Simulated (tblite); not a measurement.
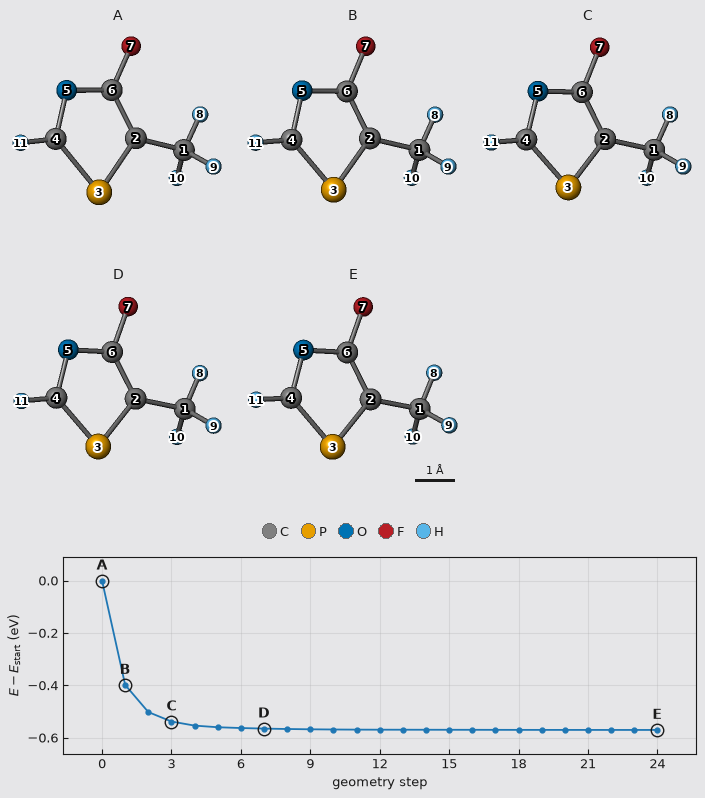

Frames of a relaxation of C$_{4}$H$_{4}$FOP, marked on the history of the run. The picture is a ball-and-stick view, seen at a tilt.

These are results of GFN2-xTB geometry optimisation, gas phase in tblite, not measurements. 

**Describe the path.**

After 24 geometry steps the energy has fallen by 0.570 eV. P3 moves most after the best rigid fit: 0.12 Å. By element the largest moves are P 0.12 Å, F 0.10 Å, C 0.09 Å, H 0.06 Å, O 0.05 Å. Near-neighbour distances that change, for instance: P3–C4 1.828 → 1.707 Å, C2–P3 1.887 → 1.784 Å, O5–C6 1.370 → 1.329 Å, C2–C6 1.390 → 1.354 Å. Among the angles between lasting bonds that change: O5–C6–F7 122.1° → 114.6°, C1–C2–P3 119.8° → 126.6°, C2–P3–C4 82.4° → 87.8°. Cost: 0.12 s on 1 thread of Arm Neoverse V1, with other jobs on the host. From step 0 to 1: P3 moves most (0.07 Å), energy −0.398 eV. From step 1 to 3: P3 moves most (0.06 Å), energy −0.140 eV. From step 3 to 7: F7 moves most (0.05 Å), energy −0.027 eV. From step 7 to 24: H11 moves most (0.03 Å), energy −0.005 eV.
